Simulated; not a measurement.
# Cd2SeO: how the settings move a single-point run

Aim: see which settings change the result for Cd2SeO, by how much, and at what cost. The cell is built on a prototype (ordering on wurtzite) and needn't be the phase found in nature.

Program: an electronic-structure code. Level of theory: reference: DFT, PBE, plane waves, PAW. These are calculated values, not measurements.

3 further runs of the same task are left out: 1 for a known fault of the program, 2 that didn't finish.

### Step 1. The structure to begin with

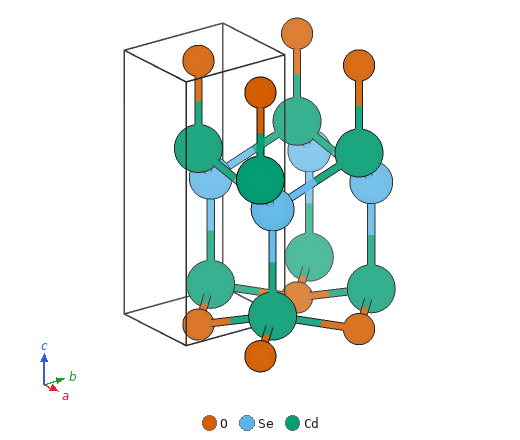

The starting structure, seen slightly off an axis (oxygen orange, selenium blue, cadmium teal). 2×2×1 cells are drawn.

Coordinates:

```xyz
4
Lattice="3.9326 0.0000 0.0000 -1.9663 3.4058 0.0000 0.0000 0.0000 6.5493" Properties=species:S:1:pos:R:3 pbc="T T T"
O     1.9663    1.1353    0.0348
Se    0.0000    2.2705    3.1939
Cd    1.9663    1.1353    4.4096
Cd    0.0000    2.2705    0.5483
```

### Step 2. Reference

File input.yaml:

```yaml
crystal:
  lattice:
    - [3.9326260986, 0.0, 0.0]
    - [-1.9663130493, 3.405754105, 0.0]
    - [0.0, 0.0, 6.5492775178]
  atoms:
    - { symbol: O, position: [0.6666666667, 0.3333333333, 0.0053175422] }
    - { symbol: Se, position: [0.3333333333, 0.6666666667, 0.4876715637] }
    - { symbol: Cd, position: [0.6666666667, 0.3333333333, 0.6732963316] }
    - { symbol: Cd, position: [0.3333333333, 0.6666666667, 0.0837145625] }
kpoints:
  mp_grid: { grid: [6, 6, 4] }
hamiltonian:
  xc: pbe
scf:
  occupations: { method: fermi_dirac, width: 0.02 }
  n_extra_bands: 5
output:
  forces: true
  stress: true
  eigenvalues: true
  write_density: true
  write_potential: true
  elf: true
  volumetric_format: npy
```

On the command line:

```
$ dft run input.yaml --threads 4 --pin off --max-ram 3686MiB --backend cpu --events-out ev --progress --plain --runs-dir out
```

The log of the run:

```text
Warning: RAYON_NUM_THREADS=4 ignored (pool sized by the plan → 4); use --threads N
scf.n_extra_bands = 5 over 31 filled bands (N_el = 62.0): the run solves 36 bands
Engine: dft, aarch64-unknown-linux-gnu
Pseudopotentials: kind: paw
Pseudopotential: O, paw, valence charge 6, recommended cutoff 420 eV (normal), O.paw
Pseudopotential: Se, paw, valence charge 16, recommended cutoff 420 eV (normal), Se.paw
Pseudopotential: Cd, paw, valence charge 20, recommended cutoff 420 eV (normal), Cd.paw
Functional definition: PBE
  parameter kappa = 0.804
  parameter beta = 0.06672455060314922
  exchange = pbe_x(kappa = kappa, mu = beta*pi^2/3)
  correlation = pbe_c(beta = beta)
Crystal: 4 atoms, lattice volume = 87.718 Å³
Basis set: ecut = 420 eV, 1761 PW (Γ), exchange–correlation on 54×54×90 points (8 copies of the dense FFT grid, shifted against one another)
Bands: 36, of which v1, the nominal top of the filled ones, is band 31 counted from 1 (30 counted from 0)
Symmetry: 6 space group operations
Space group: P3m1 (ITA 156), of the structure as read, at distance tolerance 4.4e-5 Å
k-points: 24 of 144 (time reversal used)
Non-local potential: O, projectors of the file, l = 0: 2, l = 1: 2, l = 2: 1
Non-local potential: Se, projectors of the file, l = 0: 2, l = 1: 2, l = 2: 3, l = 3: 1
Non-local potential: Cd, projectors of the file, l = 0: 3, l = 1: 2, l = 2: 2, l = 3: 1
PAW form: soft (Blöchl's): semilocal exchange-correlation on the pseudo side does not see the compensation charge
PAW one-centre angular grid: O, 110 points (default); XC on 64 Gauss nodes
PAW one-centre angular grid: Se, 590 points (default); XC on 64 Gauss nodes
PAW one-centre angular grid: Cd, 590 points (default); XC on 64 Gauss nodes
Initial density: superposition of atomic densities (neutral atoms: chi_scale 0, normalization atom), corrected by the library's trained network
Initial wavefunctions: pseudopotential atomic-orbital guess
Functional: x = pbe(κ = 0.804, μ = 0.2195149727645171), c = pbe(β = 0.06672455060314922)
SCF iter   1: F=—  HF=-22545.651745 eV  |F-HF|=—  |Δ(HF+E_count)|=         —  Δρ=1.99e-3  dr2=7.83e-3  ethr=1.77e-3  ⟨swp⟩=6.2  Hψ=3247  notcnv=0
preconditioner: auto → LDOS  [insulator: Δε(μ)=0.166 eV  Ē_g=11.612 eV  σ=0.020 eV  W_gap=0.71  n_scr=22 (ndim 8)  ℏωp=23.8 eV  f_vac=0.157  D(μ)=0.56/eV (n_scr^D=2)  ε∞_Penn≈5.2  β→1.0]
SCF iter   2: F=—  HF=-22545.653532 eV  |F-HF|=—  |Δ(HF+E_count)|=   1.79e-3  Δρ=2.57e-3  dr2=1.24e-2  ethr=1.26e-5  ⟨swp⟩=3.0  Hψ=1753  notcnv=0  defer=21
SCF iter   3: F=—  HF=-22545.651188 eV  |F-HF|=—  |Δ(HF+E_count)|=   2.34e-3  Δρ=6.73e-4  dr2=5.93e-4  ethr=1.26e-5  ⟨swp⟩=2.2  Hψ=1334  notcnv=0  defer=21
SCF iter   4: F=—  HF=-22545.651047 eV  |F-HF|=—  |Δ(HF+E_count)|=   1.41e-4  Δρ=1.36e-4  dr2=4.52e-5  ethr=9.57e-7  ⟨swp⟩=2.0  Hψ=1464  notcnv=0  defer=21
SCF iter   5: F=—  HF=-22545.650961 eV  |F-HF|=—  |Δ(HF+E_count)|=   8.62e-5  Δρ=6.39e-5  dr2=7.27e-6  ethr=7.29e-8  ⟨swp⟩=2.8  Hψ=1364  notcnv=0  defer=21
SCF iter   6: F=—  HF=-22545.650960 eV  |F-HF|=—  |Δ(HF+E_count)|=   1.42e-6  Δρ=3.79e-5  dr2=1.15e-6  ethr=1.17e-8  ⟨swp⟩=2.0  Hψ=1276  notcnv=0  defer=21
SCF iter   7: F=-22545.650959 eV  HF=-22545.650959 eV  |F-HF|=5.63e-9  |Δ(HF+E_count)|=   1.99e-7  Δρ=4.88e-6  dr2=1.16e-8  ethr=1.61e-10  ⟨swp⟩=9.6  Hψ=5723  notcnv=0
the search or the solves at the SCF's close seem to have found levels that the self-consistency loop had missed (the run counts 1). By its estimate they hold under 1e-12 electrons; where the run keeps them, the occupations were computed again with them
SCF 1 converged in 7 iterations: F = -22545.650959 eV  dr2 = 1.16e-8
SCF converged after 7 iterations
Free energy (F): -22545.650959 eV
Harris-Foulkes:  -22545.650959 eV  (|F-HF|=5.63e-9)
Internal energy: -22545.650013 eV  (E = F + TS)
E sigma→0 (E₀):  -22545.650486 eV
Entropy (-TS):   -0.000946 eV (-0.237 meV/atom)
Fermi energy:    8.879237 eV
--- Per-component energies (eV) ---
  E_band       = -1332.565289
  E_kinetic    = 1301.995693
  E_local      = -9995.275680  (includes V_loc(G=0)·N_el)
  E_nonlocal   = -479.475693
  E_hartree    = 4686.382028
  E_xc         = -530.872085
  E_vxc        = -634.736935  (∫ρ·V_xc dr)
  E_paw        = -10236.407794  (= ΣΔE_a)
  E_vpaw       = -897.837279  (= ΣTr[D̂ρ^β])
  E_aug_tail   = 0.001819  (compensation charges beyond the density's cutoff)
  E_ewald      = -7291.998301
  E_smearing   = -0.000946  (= −TS)
  E_closure    = -0.000000  (closes the sum)
  Σ components = -22545.650959   (vs F -22545.650959, Δ=0.00e0)
--- Forces (eV/Å), atoms counted from 1 ---
  atom   1  O      0.00000000    -0.00000000     0.07425508
  atom   2  Se     0.00000000    -0.00000000    -0.06504130
  atom   3  Cd     0.00000000     0.00000000    -0.05060085
  atom   4  Cd     0.00000000    -0.00000000     0.04134869
  max |Σ_I F_I| component: 3.84e-5 eV/Å
--- Stress (GPa, compression-positive) ---
        2.257409       0.000000       0.000000
        0.000000       2.257409      -0.000000
        0.000000      -0.000000       2.419253
  P = ⅓ Tr σ = 2.3114 GPa (23.114 kbar)
--- Band table (eV; the first three rows and the last of 24) ---
  k-point 0: bands = ["-93.0458", "-92.9319", "-54.1911", "-54.0932", "-54.0932", "-54.0383", "-54.0383", "-53.9505", "-38.0740", "-38.0548", "-38.0548", "-37.9982", "-37.9982", "-8.6855", "-4.1195", "0.5756", "0.5756", "0.6004", "0.7433", "0.7433", "0.9876", "0.9876", "1.1811", "1.1811", "1.2499", "3.7588", "6.9173", "6.9173", "7.5255", "7.8205", "8.8623", "8.8623", "12.1505", "15.1634", "16.1412", "16.1412"]
  k-point 1: bands = ["-93.0458", "-92.9319", "-54.1911", "-54.0932", "-54.0932", "-54.0382", "-54.0382", "-53.9505", "-38.0740", "-38.0548", "-38.0548", "-37.9982", "-37.9982", "-8.6836", "-4.1125", "0.5802", "0.5802", "0.6171", "0.7257", "0.7257", "1.0066", "1.0066", "1.0310", "1.1742", "1.1742", "4.2480", "6.5233", "6.9409", "6.9409", "8.8375", "8.8375", "8.9409", "11.9005", "14.2630", "16.1210", "16.1210"]
  k-point 2: bands = ["-93.0458", "-92.9319", "-54.1911", "-54.0932", "-54.0932", "-54.0382", "-54.0382", "-53.9505", "-38.0740", "-38.0548", "-38.0548", "-37.9982", "-37.9982", "-8.6817", "-4.1054", "0.5863", "0.5863", "0.6738", "0.7077", "0.7077", "0.8061", "1.0266", "1.0266", "1.1652", "1.1652", "4.9940", "5.6918", "6.9653", "6.9653", "8.8120", "8.8120", "9.8894", "11.2792", "13.6900", "16.1071", "16.1071"]
  k-point 23: bands = ["-93.0458", "-92.9319", "-54.1910", "-54.0940", "-54.0938", "-54.0390", "-54.0389", "-53.9504", "-38.0738", "-38.0549", "-38.0548", "-37.9980", "-37.9979", "-8.5652", "-3.6204", "0.6344", "0.6805", "0.7819", "0.9118", "1.0181", "1.0290", "1.0884", "1.0898", "1.4687", "1.5907", "4.3193", "4.5803", "5.4507", "6.2664", "6.5976", "7.3624", "12.1774", "12.8114", "13.2235", "13.3040", "15.7851"]
```

Wall time 4.1 s (4 threads of Arm Neoverse N1, shared host); peak memory 0.4 GiB.

### Step 3. Changing settings: ecutwfc 750

Changes to input.yaml since step 2:

```diff
@@ -21,5 +21,3 @@
   eigenvalues: true
-  write_density: true
-  write_potential: true
-  elf: true
-  volumetric_format: npy
+basis:
+  ecutwfc: 750
```

On the command line:

```
$ dft run input.yaml --threads 4 --pin off --max-ram 3686MiB --backend cpu --events-out ev --progress --plain --runs-dir out
```

The log of the run:

```text
Warning: RAYON_NUM_THREADS=4 ignored (pool sized by the plan → 4); use --threads N
scf.n_extra_bands = 5 over 31 filled bands (N_el = 62.0): the run solves 36 bands
[... 10 set-up lines as earlier in the session ...]
Crystal: 4 atoms, lattice volume = 87.718 Å³
Basis set: ecut = 750 eV, 4055 PW (Γ), exchange–correlation on 72×72×120 points (8 copies of the dense FFT grid, shifted against one another)
Bands: 36, of which v1, the nominal top of the filled ones, is band 31 counted from 1 (30 counted from 0)
[... 2 set-up lines as earlier in the session ...]
k-points: 24 of 144 (time reversal used)
[... 10 set-up lines as earlier in the session ...]
SCF iter   1: F=—  HF=-22545.663921 eV  |F-HF|=—  |Δ(HF+E_count)|=         —  Δρ=2.04e-3  dr2=7.74e-3  ethr=1.77e-3  ⟨swp⟩=6.2  Hψ=3291  notcnv=0
preconditioner: auto → LDOS  [insulator: Δε(μ)=0.166 eV  Ē_g=11.611 eV  σ=0.020 eV  W_gap=0.71  n_scr=22 (ndim 8)  ℏωp=23.8 eV  f_vac=0.156  D(μ)=0.56/eV (n_scr^D=2)  ε∞_Penn≈5.2  β→1.0]
SCF iter   2: F=—  HF=-22545.665562 eV  |F-HF|=—  |Δ(HF+E_count)|=   1.64e-3  Δρ=2.31e-3  dr2=1.09e-2  ethr=1.25e-5  ⟨swp⟩=3.0  Hψ=1838  notcnv=0  defer=21
SCF iter   3: F=—  HF=-22545.663456 eV  |F-HF|=—  |Δ(HF+E_count)|=   2.11e-3  Δρ=6.93e-4  dr2=5.94e-4  ethr=1.25e-5  ⟨swp⟩=2.3  Hψ=1336  notcnv=0  defer=21
SCF iter   4: F=—  HF=-22545.663314 eV  |F-HF|=—  |Δ(HF+E_count)|=   1.43e-4  Δρ=1.23e-4  dr2=4.41e-5  ethr=9.58e-7  ⟨swp⟩=2.0  Hψ=1465  notcnv=0  defer=21
SCF iter   5: F=—  HF=-22545.663364 eV  |F-HF|=—  |Δ(HF+E_count)|=   5.00e-5  Δρ=5.23e-5  dr2=5.89e-6  ethr=7.12e-8  ⟨swp⟩=2.0  Hψ=987  notcnv=0  defer=21
SCF iter   6: F=—  HF=-22545.663363 eV  |F-HF|=—  |Δ(HF+E_count)|=   9.02e-7  Δρ=4.15e-5  dr2=1.40e-6  ethr=9.49e-9  ⟨swp⟩=2.0  Hψ=1276  notcnv=0  defer=21
SCF iter   7: F=-22545.663362 eV  HF=-22545.663362 eV  |F-HF|=6.21e-9  |Δ(HF+E_count)|=   2.39e-7  Δρ=5.64e-6  dr2=2.33e-8  ethr=1.61e-10  ⟨swp⟩=6.7  Hψ=3579  notcnv=0
the search or the solves at the SCF's close seem to have found levels that the self-consistency loop had missed (the run counts 1). By its estimate they hold under 1e-12 electrons; where the run keeps them, the occupations were computed again with them
SCF 1 converged in 7 iterations: F = -22545.663362 eV  dr2 = 2.33e-8
SCF converged after 7 iterations
Free energy (F): -22545.663362 eV
Harris-Foulkes:  -22545.663362 eV  (|F-HF|=6.21e-9)
Internal energy: -22545.662419 eV  (E = F + TS)
E sigma→0 (E₀):  -22545.662891 eV
Entropy (-TS):   -0.000943 eV (-0.236 meV/atom)
Fermi energy:    8.878942 eV
--- Per-component energies (eV) ---
  E_band       = -1332.710817
  E_kinetic    = 1302.180013
  E_local      = -9995.398411  (includes V_loc(G=0)·N_el)
  E_nonlocal   = -479.447973
  E_hartree    = 4686.491184
  E_xc         = -530.877914
  E_vxc        = -634.745060  (∫ρ·V_xc dr)
  E_paw        = -10236.611155  (= ΣΔE_a)
  E_vpaw       = -898.282168  (= ΣTr[D̂ρ^β])
  E_aug_tail   = 0.000137  (compensation charges beyond the density's cutoff)
  E_ewald      = -7291.998301
  E_smearing   = -0.000943  (= −TS)
  E_closure    = -0.000000  (closes the sum)
  Σ components = -22545.663362   (vs F -22545.663362, Δ=0.00e0)
--- Forces (eV/Å), atoms counted from 1 ---
  atom   1  O     -0.00000000     0.00000000     0.07445312
  atom   2  Se     0.00000000    -0.00000000    -0.06472340
  atom   3  Cd     0.00000000     0.00000000    -0.05110596
  atom   4  Cd    -0.00000000    -0.00000000     0.04134526
  max |Σ_I F_I| component: 3.10e-5 eV/Å
--- Stress (GPa, compression-positive) ---
        2.255691       0.000000       0.000000
        0.000000       2.255691      -0.000000
        0.000000      -0.000000       2.418333
  P = ⅓ Tr σ = 2.3099 GPa (23.099 kbar)
--- Band table (eV; the first three rows and the last of 24) ---
  k-point 0: bands = ["-93.0529", "-92.9382", "-54.1957", "-54.0981", "-54.0981", "-54.0422", "-54.0422", "-53.9546", "-38.0770", "-38.0577", "-38.0577", "-38.0011", "-38.0011", "-8.6843", "-4.1195", "0.5739", "0.5739", "0.5989", "0.7419", "0.7419", "0.9855", "0.9855", "1.1795", "1.1795", "1.2482", "3.7587", "6.9172", "6.9172", "7.5254", "7.8206", "8.8620", "8.8620", "12.1505", "15.1633", "16.1407", "16.1407"]
  k-point 1: bands = ["-93.0529", "-92.9382", "-54.1957", "-54.0981", "-54.0981", "-54.0422", "-54.0422", "-53.9546", "-38.0770", "-38.0577", "-38.0577", "-38.0011", "-38.0011", "-8.6824", "-4.1125", "0.5785", "0.5785", "0.6155", "0.7243", "0.7243", "1.0045", "1.0045", "1.0295", "1.1725", "1.1725", "4.2477", "6.5230", "6.9406", "6.9406", "8.8372", "8.8372", "8.9410", "11.9006", "14.2626", "16.1205", "16.1205"]
  k-point 2: bands = ["-93.0529", "-92.9382", "-54.1957", "-54.0981", "-54.0981", "-54.0422", "-54.0422", "-53.9546", "-38.0770", "-38.0577", "-38.0577", "-38.0011", "-38.0011", "-8.6805", "-4.1054", "0.5845", "0.5845", "0.6721", "0.7063", "0.7063", "0.8047", "1.0245", "1.0245", "1.1636", "1.1636", "4.9937", "5.6912", "6.9646", "6.9646", "8.8116", "8.8116", "9.8896", "11.2792", "13.6895", "16.1066", "16.1066"]
  k-point 23: bands = ["-93.0529", "-92.9381", "-54.1956", "-54.0989", "-54.0987", "-54.0430", "-54.0429", "-53.9545", "-38.0768", "-38.0578", "-38.0577", "-38.0009", "-38.0009", "-8.5640", "-3.6205", "0.6326", "0.6790", "0.7801", "0.9100", "1.0166", "1.0274", "1.0862", "1.0880", "1.4665", "1.5892", "4.3192", "4.5802", "5.4502", "6.2661", "6.5972", "7.3619", "12.1776", "12.8109", "13.2238", "13.3037", "15.7847"]
```

Run time: 7.3 s. Hardware: 4 threads of Arm Neoverse N1, shared host; peak memory 0.56 GiB.

Changing the cutoff moves the energy by -3.1 meV/atom. More plane waves (750 against 420 eV) lower the energy, so the reference carries about that much basis error.

### Step 4. Changed: mixing.ndim 2

Changes to input.yaml since step 2:

```diff
@@ -17,2 +17,4 @@
   n_extra_bands: 5
+  mixing: { ndim: 2 }
+  max_iter: 89
 output:
@@ -21,5 +23 @@
   eigenvalues: true
-  write_density: true
-  write_potential: true
-  elf: true
-  volumetric_format: npy
```

On the command line:

```
$ dft run input.yaml --threads 4 --pin off --max-ram 3686MiB --backend cpu --events-out ev --progress --plain --runs-dir out
```

The log of the run:

```text
Warning: RAYON_NUM_THREADS=4 ignored (pool sized by the plan → 4); use --threads N
scf.n_extra_bands = 5 over 31 filled bands (N_el = 62.0): the run solves 36 bands
[... 10 set-up lines as earlier in the session ...]
Crystal: 4 atoms, lattice volume = 87.718 Å³
Basis set: ecut = 420 eV, 1761 PW (Γ), exchange–correlation on 54×54×90 points (8 copies of the dense FFT grid, shifted against one another)
Bands: 36, of which v1, the nominal top of the filled ones, is band 31 counted from 1 (30 counted from 0)
[... 2 set-up lines as earlier in the session ...]
k-points: 24 of 144 (time reversal used)
[... 10 set-up lines as earlier in the session ...]
SCF iter   1: F=—  HF=-22545.651745 eV  |F-HF|=—  |Δ(HF+E_count)|=         —  Δρ=1.99e-3  dr2=7.83e-3  ethr=1.77e-3  ⟨swp⟩=6.2  Hψ=3247  notcnv=0
preconditioner: auto → LDOS  [insulator: Δε(μ)=0.166 eV  Ē_g=11.612 eV  σ=0.020 eV  W_gap=0.71  n_scr=22 (ndim 2)  ℏωp=23.8 eV  f_vac=0.157  D(μ)=0.56/eV (n_scr^D=2)  ε∞_Penn≈5.2  β→1.0]
SCF iter   2: F=—  HF=-22545.653532 eV  |F-HF|=—  |Δ(HF+E_count)|=   1.79e-3  Δρ=2.57e-3  dr2=1.24e-2  ethr=1.26e-5  ⟨swp⟩=3.0  Hψ=1753  notcnv=0  defer=21
SCF iter   3: F=—  HF=-22545.651188 eV  |F-HF|=—  |Δ(HF+E_count)|=   2.34e-3  Δρ=6.73e-4  dr2=5.93e-4  ethr=1.26e-5  ⟨swp⟩=2.2  Hψ=1334  notcnv=0  defer=21
SCF iter   4: F=—  HF=-22545.651047 eV  |F-HF|=—  |Δ(HF+E_count)|=   1.41e-4  Δρ=1.04e-4  dr2=3.40e-5  ethr=9.57e-7  ⟨swp⟩=2.0  Hψ=1466  notcnv=0  defer=21
SCF iter   5: F=—  HF=-22545.650962 eV  |F-HF|=—  |Δ(HF+E_count)|=   8.52e-5  Δρ=5.76e-5  dr2=9.93e-6  ethr=5.49e-8  ⟨swp⟩=2.0  Hψ=1399  notcnv=0  defer=21
SCF iter   6: F=—  HF=-22545.650959 eV  |F-HF|=—  |Δ(HF+E_count)|=   2.50e-6  Δρ=2.19e-5  dr2=6.98e-7  ethr=1.60e-8  ⟨swp⟩=2.0  Hψ=1236  notcnv=0  defer=21
SCF iter   7: F=-22545.650959 eV  HF=-22545.650959 eV  |F-HF|=2.12e-8  |Δ(HF+E_count)|=   1.28e-7  Δρ=8.03e-6  dr2=5.69e-8  ethr=1.61e-10  ⟨swp⟩=6.6  Hψ=3961  notcnv=0
the search or the solves at the SCF's close seem to have found levels that the self-consistency loop had missed (the run counts 1). By its estimate they hold under 1e-12 electrons; where the run keeps them, the occupations were computed again with them
SCF 1 converged in 7 iterations: F = -22545.650959 eV  dr2 = 5.69e-8
SCF converged after 7 iterations
Free energy (F): -22545.650959 eV
Harris-Foulkes:  -22545.650959 eV  (|F-HF|=2.12e-8)
Internal energy: -22545.650013 eV  (E = F + TS)
E sigma→0 (E₀):  -22545.650486 eV
Entropy (-TS):   -0.000946 eV (-0.237 meV/atom)
Fermi energy:    8.879197 eV
--- Per-component energies (eV) ---
  E_band       = -1332.566306
  E_kinetic    = 1301.996783
  E_local      = -9995.279383  (includes V_loc(G=0)·N_el)
  E_nonlocal   = -479.474674
  E_hartree    = 4686.384402
  E_xc         = -530.872163
  E_vxc        = -634.737024  (∫ρ·V_xc dr)
  E_paw        = -10236.408496  (= ΣΔE_a)
  E_vpaw       = -897.837881  (= ΣTr[D̂ρ^β])
  E_aug_tail   = 0.001819  (compensation charges beyond the density's cutoff)
  E_ewald      = -7291.998301
  E_smearing   = -0.000946  (= −TS)
  E_closure    = 0.000000  (closes the sum)
  Σ components = -22545.650959   (vs F -22545.650959, Δ=0.00e0)
--- Forces (eV/Å), atoms counted from 1 ---
  atom   1  O      0.00000000    -0.00000000     0.07418832
  atom   2  Se     0.00000000    -0.00000000    -0.06503732
  atom   3  Cd     0.00000000     0.00000000    -0.05067709
  atom   4  Cd     0.00000000    -0.00000000     0.04144691
  max |Σ_I F_I| component: 7.92e-5 eV/Å
--- Stress (GPa, compression-positive) ---
        2.257308       0.000000       0.000000
       -0.000000       2.257308      -0.000000
        0.000000      -0.000000       2.419073
  P = ⅓ Tr σ = 2.3112 GPa (23.112 kbar)
--- Band table (eV; the first three rows and the last of 24) ---
  k-point 0: bands = ["-93.0459", "-92.9319", "-54.1911", "-54.0932", "-54.0932", "-54.0383", "-54.0383", "-53.9505", "-38.0740", "-38.0548", "-38.0548", "-37.9982", "-37.9982", "-8.6856", "-4.1196", "0.5756", "0.5756", "0.6004", "0.7432", "0.7432", "0.9876", "0.9876", "1.1811", "1.1811", "1.2499", "3.7588", "6.9173", "6.9173", "7.5255", "7.8205", "8.8623", "8.8623", "12.1505", "15.1634", "16.1411", "16.1411"]
  k-point 1: bands = ["-93.0459", "-92.9319", "-54.1911", "-54.0932", "-54.0932", "-54.0383", "-54.0383", "-53.9505", "-38.0740", "-38.0548", "-38.0548", "-37.9982", "-37.9982", "-8.6837", "-4.1126", "0.5802", "0.5802", "0.6171", "0.7257", "0.7257", "1.0066", "1.0066", "1.0310", "1.1741", "1.1741", "4.2480", "6.5232", "6.9409", "6.9409", "8.8375", "8.8375", "8.9409", "11.9005", "14.2629", "16.1209", "16.1209"]
  k-point 2: bands = ["-93.0459", "-92.9319", "-54.1911", "-54.0932", "-54.0932", "-54.0382", "-54.0382", "-53.9505", "-38.0740", "-38.0548", "-38.0548", "-37.9982", "-37.9982", "-8.6818", "-4.1055", "0.5863", "0.5863", "0.6739", "0.7076", "0.7076", "0.8060", "1.0266", "1.0266", "1.1652", "1.1652", "4.9940", "5.6917", "6.9652", "6.9652", "8.8119", "8.8119", "9.8894", "11.2792", "13.6900", "16.1071", "16.1071"]
  k-point 23: bands = ["-93.0458", "-92.9319", "-54.1910", "-54.0940", "-54.0938", "-54.0390", "-54.0389", "-53.9504", "-38.0738", "-38.0549", "-38.0548", "-37.9980", "-37.9980", "-8.5653", "-3.6205", "0.6344", "0.6805", "0.7819", "0.9118", "1.0181", "1.0290", "1.0884", "1.0898", "1.4687", "1.5907", "4.3193", "4.5803", "5.4506", "6.2664", "6.5975", "7.3624", "12.1774", "12.8114", "13.2235", "13.3040", "15.7852"]
```

It took 3.9 s on 4 threads of Arm Neoverse N1, shared host; peak memory 0.4 GiB.

Energy and cycle count are those of the reference, so the change (mixing) left the result and the number of cycles as they were.

[end of part 1 of 2]
